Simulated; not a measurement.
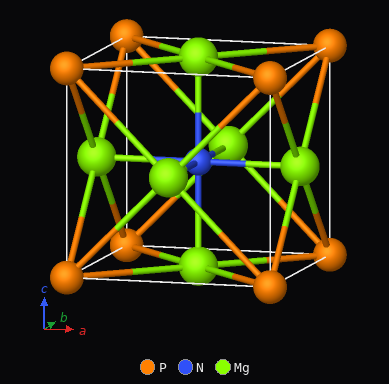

A ball-and-stick rendering, viewed slightly off an axis. The parallelepiped is the conventional unit cell.

Mg$_{3}$PN, cubic antiperovskite, space group Pm-3m (No. 221), a = 4.152 Å, b = 4.152 Å, c = 4.152 Å, α = 90.00°, β = 90.00°, γ = 90.00°. Provenance: a structure type filled with these elements by a generator (whether the compound takes this form wasn't checked). Earlier steps of the study may have refined or changed the cell and positions. It went into a calculation with the program.

This one geometry was computed with an electronic-structure code (DFT, plane waves, PAW) at six levels of theory: LC-wPBE, PBE0, HSE06, dielectric-dependent PBE0 (fraction 1/eps_inf of PBE), r2SCAN and PBE. It was relaxed beforehand with r2SCAN.

Q: Which level gives the highest pressure at this volume, and what does that say about its equilibrium volume?

A: Highest: PBE (2.2 GPa), which points to the largest equilibrium volume. Lowest, with the smallest volume: LC-wPBE (-2.1 GPa). Levels within 0.5 GPa of each other can't be told apart.

Q: How does the band gap change with the level of theory?

A: PBE: a gap of 1.76 eV, direct; r2SCAN: a gap of 2.20 eV, direct; dielectric-dependent PBE0 (fraction 1/eps_inf of PBE): a gap of 2.38 eV, direct; HSE06: a gap of 2.51 eV, direct; PBE0: a gap of 3.19 eV, direct; LC-wPBE: a gap of 6.99 eV, direct.

Q: Collect the results in a table.

A:
| level | cutoff (eV) | k-mesh of the run's cell | gap (eV) | pressure (GPa) |
| --- | --- | --- | --- | --- |
| LC-wPBE | 420 | 4×4×4 | 6.99 | -2.1 |
| PBE0 | 420 | 4×4×4 | 3.19 | -0.3 |
| HSE06 | 420 | 4×4×4 | 2.51 | -0.2 |
| dielectric-dependent PBE0 (fraction 1/eps_inf of PBE) | 420 | 4×4×4 | 2.38 | 1.1 |
| r2SCAN | 500 | 6×6×6 | 2.20 | 0.0 |
| PBE | 420 | 6×6×6 | 1.76 | 2.2 |

Gaps are taken on the k-mesh, the band path or extra points of each run.

Run times: 6 timed runs behind this (inputs of 5 atoms) took 1.5 s to 2.3 min of wall time each (median 8.8 s), on 2 threads of AMD EPYC 7R13 (Zen 3), plus one NVIDIA H100 GPU for 4 of the runs. Of these: PBE band structure, 1.5 s on 2 threads; r2SCAN single point, 2.5 s on 2 threads; HSE06 single point, 8.2 s on one NVIDIA H100 GPU, with 2 threads; PBE0 single point, 9.3 s on one NVIDIA H100 GPU, with 2 threads; LC-wPBE single point, 15 s on one NVIDIA H100 GPU, with 2 threads. This isn't a like-for-like benchmark. The hosts were shared with other jobs. The program was a development build.
